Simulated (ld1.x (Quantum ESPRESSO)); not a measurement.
**Pseudopotential generation, with input and output: Ba**

- system: barium (Ba, Z = 56), core [Xe], reference valence 5d0 6s2 6p0, valence charge 2.
- method: ultrasoft potential, LDA (PZ), fully relativistic, made with ld1.x (Quantum ESPRESSO) 7.5

The input:
```
 &input
   title='Ba', zed=56., rel=2, dft='PZ', iswitch=3,
   config='[Xe] 4f-2 5d0 6s2 6p0', rel_dist='average',
   nld=7, rlderiv=5.20, eminld=-2.0, emaxld=5.0, deld=0.02
 /
 &inputp
   pseudotype=3, tm=.true., lloc=3,
   nlcc=.false.,
   which_augfun='PSQ', rmatch_augfun=2.60,
   file_pseudopw='Ba.UPF', file_wfcaegen='ae.wfc', file_wfcncgen='nc.wfc', file_beta='beta', file_chi='chi', file_wfcusgen='us.wfc'
 /
7
6S  1  0   2.00   0.00  3.60  4.20  0.0
6S  1  0   0.00   0.75  3.60  4.20  0.0
6P  2  1   0.00   0.00  3.85  4.30  0.0
6P  2  1   0.00   3.80  3.85  4.30  0.0
5D  3  2   0.00   0.00  3.90  4.80  0.0
5D  3  2   0.00   2.15  3.90  4.80  0.0
4F  4  3  -2.00   0.45  3.65  3.65  0.0
 &test
   configts(1)='5d0 6s2 6p0'
 /
```

Hardware: 1 CPU thread, shared host.

Command:
```bash
ld1.x < Ba.in > Ba.out
```

The program's output:
```
     Program LD1 v.7.5
     --------------------------- All-electron run ----------------------------

     Ba
     dirac relativistic calculation

     atomic number is 56.00
     dft =PZ   lsd =0 sic =0 latt =0  beta=0.20 tr2=1.0E-14
     Exchange-correlation= PZ
                           (   1   1   0   0   0   0   0)
     mesh =1251 r(mesh) =  99.44933 a.u. xmin = -7.00 dx = 0.01250
     1 Ry =  13.60569312 eV, c = 137.03599908

     n l j   nl                  e(Ry)          e(Ha)          e(eV)
     Spin orbit split results
     1 0 0.5 1S 1( 2.00)     -2733.4463     -1366.7232    -37190.4317
     2 0 0.5 2S 1( 2.00)      -431.9609      -215.9805     -5877.1280
     2 1 0.5 2P 1( 2.00)      -407.0782      -203.5391     -5538.5805
     2 1 1.5 2P 1( 4.00)      -379.0573      -189.5286     -5157.3370
     3 0 0.5 3S 1( 2.00)       -91.1468       -45.5734     -1240.1155
     3 1 0.5 3P 1( 2.00)       -80.6843       -40.3422     -1097.7661
     3 1 1.5 3P 1( 4.00)       -75.2709       -37.6354     -1024.1125
     4 0 0.5 4S 1( 2.00)       -17.8583        -8.9291      -242.9740
     4 1 0.5 4P 1( 2.00)       -14.0547        -7.0273      -191.2238
     4 1 1.5 4P 1( 4.00)       -12.9171        -6.4586      -175.7464
     3 2 1.5 3D 1( 4.00)       -56.8481       -28.4240      -773.4571
     3 2 2.5 3D 1( 6.00)       -55.6928       -27.8464      -757.7386
     5 0 0.5 5S 1( 2.00)        -2.4811        -1.2406       -33.7573
     5 1 0.5 5P 1( 2.00)        -1.4894        -0.7447       -20.2641
     5 1 1.5 5P 1( 4.00)        -1.3339        -0.6669       -18.1484
     4 2 1.5 4D 1( 4.00)        -6.6958        -3.3479       -91.1004
     4 2 2.5 4D 1( 6.00)        -6.5026        -3.2513       -88.4727
     5 2 1.5 5D 1( 0.00)        -0.1626        -0.0813        -2.2118
     5 2 2.5 5D 1( 0.00)        -0.1534        -0.0767        -2.0875
     6 0 0.5 6S 1( 2.00)        -0.2462        -0.1231        -3.3503
     6 1 0.5 6P 1( 0.00)        -0.1017        -0.0509        -1.3843
     6 1 1.5 6P 1( 0.00)        -0.0909        -0.0455        -1.2369
     Averaged results
     1 0     1S 1( 2.00)     -2733.4463     -1366.7232    -37190.4317
     2 0     2S 1( 2.00)      -431.9609      -215.9805     -5877.1280
     2 1     2P 1( 6.00)      -388.3976      -194.1988     -5284.4181
     3 0     3S 1( 2.00)       -91.1468       -45.5734     -1240.1155
     3 1     3P 1( 6.00)       -77.0754       -38.5377     -1048.6637
     4 0     4S 1( 2.00)       -17.8583        -8.9291      -242.9740
     4 1     4P 1( 6.00)       -13.2963        -6.6482      -180.9055
     3 2     3D 1(10.00)       -56.1549       -28.0774      -764.0260
     5 0     5S 1( 2.00)        -2.4811        -1.2406       -33.7573
     5 1     5P 1( 6.00)        -1.3857        -0.6929       -18.8536
     4 2     4D 1(10.00)        -6.5799        -3.2899       -89.5238
     5 2     5D 1( 0.00)        -0.1571        -0.0785        -2.1372
     6 0     6S 1( 2.00)        -0.2462        -0.1231        -3.3503
     6 1     6P 1( 0.00)        -0.0945        -0.0473        -1.2861

     final scf error:  8.1E-15 reached in  25 iterations

     Etot =  -16266.136460 Ry,   -8133.068230 Ha, -221312.060965 eV

     Ekin =   17361.039624 Ry,    8680.519812 Ha,  236208.977421 eV
     Encl =  -39572.337852 Ry,  -19786.168926 Ha, -538409.084976 eV
     Eh   =    6328.906740 Ry,    3164.453370 Ha,   86109.162914 eV
     Exc  =    -383.744972 Ry,    -191.872486 Ha,   -5221.116323 eV

     normalization and overlap integrals

     s(1S/1S) =  1.000000  <r> =   0.0256  <r2> =    0.0009  r(max) =   0.0164
     s(2S/2S) =  1.000000  <r> =   0.1094  <r2> =    0.0142  r(max) =   0.0930
     s(2P/2P) =  1.000000  <r> =   0.0920  <r2> =    0.0104  r(max) =   0.0715
     s(2P/2P) =  1.000000  <r> =   0.0980  <r2> =    0.0117  r(max) =   0.0761
     s(3S/3S) =  1.000000  <r> =   0.2920  <r2> =    0.0976  r(max) =   0.2657
     s(3P/3P) =  1.000000  <r> =   0.2818  <r2> =    0.0923  r(max) =   0.2528
     s(3P/3P) =  1.000000  <r> =   0.2938  <r2> =    0.1001  r(max) =   0.2657
     s(4S/4S) =  1.000000  <r> =   0.6742  <r2> =    0.5134  r(max) =   0.6217
     s(4P/4P) =  1.000000  <r> =   0.6971  <r2> =    0.5533  r(max) =   0.6374
     s(4P/4P) =  1.000000  <r> =   0.7247  <r2> =    0.5978  r(max) =   0.6618
     s(3D/3D) =  1.000000  <r> =   0.2645  <r2> =    0.0827  r(max) =   0.2122
     s(3D/3D) =  1.000000  <r> =   0.2683  <r2> =    0.0849  r(max) =   0.2175
     s(5S/5S) =  1.000000  <r> =   1.6362  <r2> =    3.0135  r(max) =   1.4728
     s(5P/5P) =  1.000000  <r> =   1.8622  <r2> =    3.9418  r(max) =   1.6277
     s(5P/5P) =  1.000000  <r> =   1.9509  <r2> =    4.3292  r(max) =   1.6899
     s(4D/4D) =  1.000000  <r> =   0.7953  <r2> =    0.7354  r(max) =   0.6870
     s(4D/4D) =  1.000000  <r> =   0.8054  <r2> =    0.7541  r(max) =   0.6957
     s(5D/5D) =  1.000000  <r> =   3.4794  <r2> =   14.7705  r(max) =   2.4897
     s(5D/5D) =  1.000000  <r> =   3.5631  <r2> =   15.5020  r(max) =   2.5527
     s(6S/6S) =  1.000000  <r> =   4.7204  <r2> =   25.2119  r(max) =   4.0538
     s(6P/6P) =  1.000000  <r> =   6.1694  <r2> =   43.3634  r(max) =   5.2051
     s(6P/6P) =  1.000000  <r> =   6.4425  <r2> =   47.2659  r(max) =   5.4720

     ------------------------ End of All-electron run ------------------------

     --------------------- Generating US pseudopotential ---------------------

      Generating local pot.: lloc=3, j= 2.50, matching radius rcloc =   3.6500

      Generating local pot.: lloc=3, j= 3.50, matching radius rcloc =   3.6500

     Fully relativistic calculation: |psi|^2

     Wfc 6S LC norm =  0.99997825 SC norm =  0.00002112 missing  0.00000063

     Wfc 6P LC norm =  0.99998772 SC norm =  0.00001221 missing  0.00000007

     Wfc 6P LC norm =  0.99998865 SC norm =  0.00001003 missing  0.00000132

     Wfc 5D LC norm =  0.99995768 SC norm =  0.00004231 missing  0.00000001

     Wfc 5D LC norm =  0.99995965 SC norm =  0.00003969 missing  0.00000066
      Wfc-us  6S rcutus= 4.156  Estimated cut-off energy=     7.17 Ry
      Wfc-us  6S rcutus= 4.156  Estimated cut-off energy=     4.65 Ry
      Wfc-us  6P rcutus= 4.262  Estimated cut-off energy=     3.92 Ry
      Wfc-us  6P rcutus= 4.262  Estimated cut-off energy=     9.31 Ry
      Wfc-us  6P rcutus= 4.262  Estimated cut-off energy=     5.49 Ry
      Wfc-us  6P rcutus= 4.262  Estimated cut-off energy=     5.30 Ry
      Wfc-us  5D rcutus= 4.829  Estimated cut-off energy=     5.02 Ry
      Wfc-us  5D rcutus= 4.829  Estimated cut-off energy=     5.01 Ry
      Wfc-us  5D rcutus= 4.829  Estimated cut-off energy=     8.15 Ry
      Wfc-us  5D rcutus= 4.829  Estimated cut-off energy=     8.08 Ry

     Q pseudized with Bessel functions
     Expected ecutrho=      57.9132 due to l1=  2   l2=  2

       Warning: n=1, l=0 expected 0 nodes, found 1
       Setting wfc to zero for this iteration
       (This warning will only be printed once per wavefunction)

       Zero norm: self consistency problem; state:  3 (l=  0, j=0.5)

     ------------------- End of pseudopotential generation -------------------

     --------------------------- All-electron run ----------------------------

     Ba
     dirac relativistic calculation

     atomic number is 56.00
     dft =PZ   lsd =0 sic =0 latt =0  beta=0.20 tr2=1.0E-14
     Exchange-correlation= PZ
                           (   1   1   0   0   0   0   0)
     mesh =1251 r(mesh) =  99.44933 a.u. xmin = -7.00 dx = 0.01250
     1 Ry =  13.60569312 eV, c = 137.03599908

     n l j   nl                  e(Ry)          e(Ha)          e(eV)
     Spin orbit split results
     1 0 0.5 1S 1( 2.00)     -2733.4463     -1366.7232    -37190.4317
     2 0 0.5 2S 1( 2.00)      -431.9609      -215.9805     -5877.1280
     2 1 0.5 2P 1( 2.00)      -407.0782      -203.5391     -5538.5805
     2 1 1.5 2P 1( 4.00)      -379.0573      -189.5286     -5157.3370
     3 0 0.5 3S 1( 2.00)       -91.1468       -45.5734     -1240.1155
     3 1 0.5 3P 1( 2.00)       -80.6843       -40.3422     -1097.7661
     3 1 1.5 3P 1( 4.00)       -75.2709       -37.6354     -1024.1125
     4 0 0.5 4S 1( 2.00)       -17.8583        -8.9291      -242.9740
     4 1 0.5 4P 1( 2.00)       -14.0547        -7.0273      -191.2238
     4 1 1.5 4P 1( 4.00)       -12.9171        -6.4586      -175.7464
     3 2 1.5 3D 1( 4.00)       -56.8481       -28.4240      -773.4571
     3 2 2.5 3D 1( 6.00)       -55.6928       -27.8464      -757.7386
     5 0 0.5 5S 1( 2.00)        -2.4811        -1.2406       -33.7573
     5 1 0.5 5P 1( 2.00)        -1.4894        -0.7447       -20.2641
     5 1 1.5 5P 1( 4.00)        -1.3339        -0.6669       -18.1484
     4 2 1.5 4D 1( 4.00)        -6.6958        -3.3479       -91.1004
     4 2 2.5 4D 1( 6.00)        -6.5026        -3.2513       -88.4727
     5 2 1.5 5D 1( 0.00)        -0.1626        -0.0813        -2.2118
     5 2 2.5 5D 1( 0.00)        -0.1534        -0.0767        -2.0875
     6 0 0.5 6S 1( 2.00)        -0.2462        -0.1231        -3.3503
     6 1 0.5 6P 1( 0.00)        -0.1017        -0.0509        -1.3843
     6 1 1.5 6P 1( 0.00)        -0.0909        -0.0455        -1.2369
     Averaged results
     1 0     1S 1( 2.00)     -2733.4463     -1366.7232    -37190.4317
     2 0     2S 1( 2.00)      -431.9609      -215.9805     -5877.1280
     2 1     2P 1( 6.00)      -388.3976      -194.1988     -5284.4181
     3 0     3S 1( 2.00)       -91.1468       -45.5734     -1240.1155
     3 1     3P 1( 6.00)       -77.0754       -38.5377     -1048.6637
     4 0     4S 1( 2.00)       -17.8583        -8.9291      -242.9740
     4 1     4P 1( 6.00)       -13.2963        -6.6482      -180.9055
     3 2     3D 1(10.00)       -56.1549       -28.0774      -764.0260
     5 0     5S 1( 2.00)        -2.4811        -1.2406       -33.7573
     5 1     5P 1( 6.00)        -1.3857        -0.6929       -18.8536
     4 2     4D 1(10.00)        -6.5799        -3.2899       -89.5238
     5 2     5D 1( 0.00)        -0.1571        -0.0785        -2.1372
     6 0     6S 1( 2.00)        -0.2462        -0.1231        -3.3503
     6 1     6P 1( 0.00)        -0.0945        -0.0473        -1.2861

     final scf error:  8.1E-15 reached in  25 iterations

     Etot =  -16266.136460 Ry,   -8133.068230 Ha, -221312.060965 eV

     Ekin =   17361.039624 Ry,    8680.519812 Ha,  236208.977421 eV
     Encl =  -39572.337852 Ry,  -19786.168926 Ha, -538409.084976 eV
     Eh   =    6328.906740 Ry,    3164.453370 Ha,   86109.162914 eV
     Exc  =    -383.744972 Ry,    -191.872486 Ha,   -5221.116323 eV

     normalization and overlap integrals

     s(1S/1S) =  1.000000  <r> =   0.0256  <r2> =    0.0009  r(max) =   0.0164
     s(2S/2S) =  1.000000  <r> =   0.1094  <r2> =    0.0142  r(max) =   0.0930
     s(2P/2P) =  1.000000  <r> =   0.0920  <r2> =    0.0104  r(max) =   0.0715
     s(2P/2P) =  1.000000  <r> =   0.0980  <r2> =    0.0117  r(max) =   0.0761
     s(3S/3S) =  1.000000  <r> =   0.2920  <r2> =    0.0976  r(max) =   0.2657
     s(3P/3P) =  1.000000  <r> =   0.2818  <r2> =    0.0923  r(max) =   0.2528
     s(3P/3P) =  1.000000  <r> =   0.2938  <r2> =    0.1001  r(max) =   0.2657
     s(4S/4S) =  1.000000  <r> =   0.6742  <r2> =    0.5134  r(max) =   0.6217
     s(4P/4P) =  1.000000  <r> =   0.6971  <r2> =    0.5533  r(max) =   0.6374
     s(4P/4P) =  1.000000  <r> =   0.7247  <r2> =    0.5978  r(max) =   0.6618
     s(3D/3D) =  1.000000  <r> =   0.2645  <r2> =    0.0827  r(max) =   0.2122
     s(3D/3D) =  1.000000  <r> =   0.2683  <r2> =    0.0849  r(max) =   0.2175
     s(5S/5S) =  1.000000  <r> =   1.6362  <r2> =    3.0135  r(max) =   1.4728
     s(5P/5P) =  1.000000  <r> =   1.8622  <r2> =    3.9418  r(max) =   1.6277
     s(5P/5P) =  1.000000  <r> =   1.9509  <r2> =    4.3292  r(max) =   1.6899
     s(4D/4D) =  1.000000  <r> =   0.7953  <r2> =    0.7354  r(max) =   0.6870
     s(4D/4D) =  1.000000  <r> =   0.8054  <r2> =    0.7541  r(max) =   0.6957
     s(5D/5D) =  1.000000  <r> =   3.4794  <r2> =   14.7705  r(max) =   2.4897
     s(5D/5D) =  1.000000  <r> =   3.5631  <r2> =   15.5020  r(max) =   2.5527
     s(6S/6S) =  1.000000  <r> =   4.7204  <r2> =   25.2119  r(max) =   4.0538
     s(6P/6P) =  1.000000  <r> =   6.1694  <r2> =   43.3634  r(max) =   5.2051
     s(6P/6P) =  1.000000  <r> =   6.4425  <r2> =   47.2659  r(max) =   5.4720

     ------------------------ End of All-electron run ------------------------

     Computing logarithmic derivative in   5.17282

 %%%%%%%%%%%%%%%%%%%%%%%%%%%%%%%%%%%%%%%%%%%%%%%%%%%%%%%%%%%%%%%%%%%%%%%%%%%%%%
     Error in routine chargeps (1):
     negative rho
 %%%%%%%%%%%%%%%%%%%%%%%%%%%%%%%%%%%%%%%%%%%%%%%%%%%%%%%%%%%%%%%%%%%%%%%%%%%%%%

     stopping ...
```

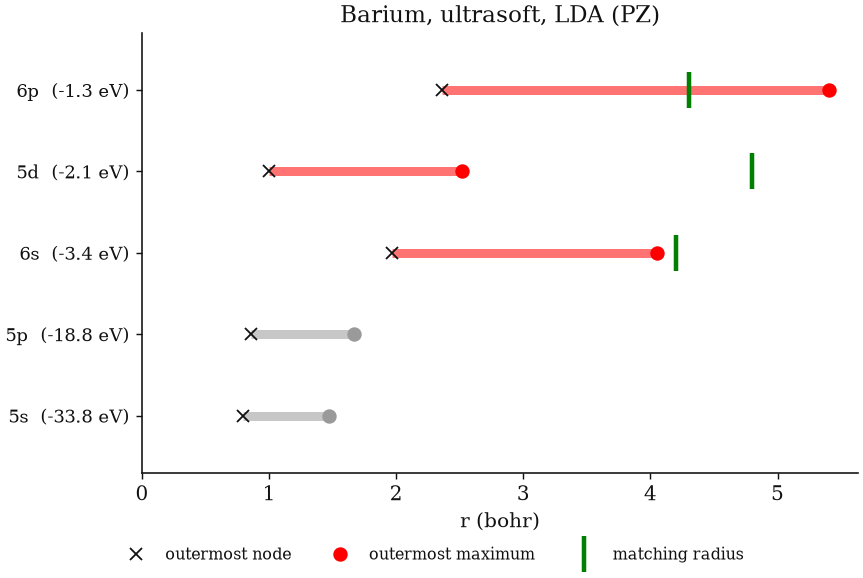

Fig. 1: Outer shells of the all-electron reference atom: each bar runs from the outermost node (or the nucleus) to the outermost maximum of u(r); the tick is the radius chosen for the pseudo-wave. Shells without a tick have no pseudo-wave of their own. Levels, nodes and maxima are from ld1.x, scalar-relativistic.

- Radii against the shells: 6s: 4.20 bohr, outside the maximum; 5d: 4.80 bohr, outside the maximum; 6p: 4.30 bohr, between node and maximum.

What the run reported:

- outcome: ended with an error
- wall time: 0.76 s

Diagnosis:

The generator stopped with the message “chargeps: negative rho”. In words: the spherical valence density built from the smooth waves and the augmentation charge turned negative at some radius.
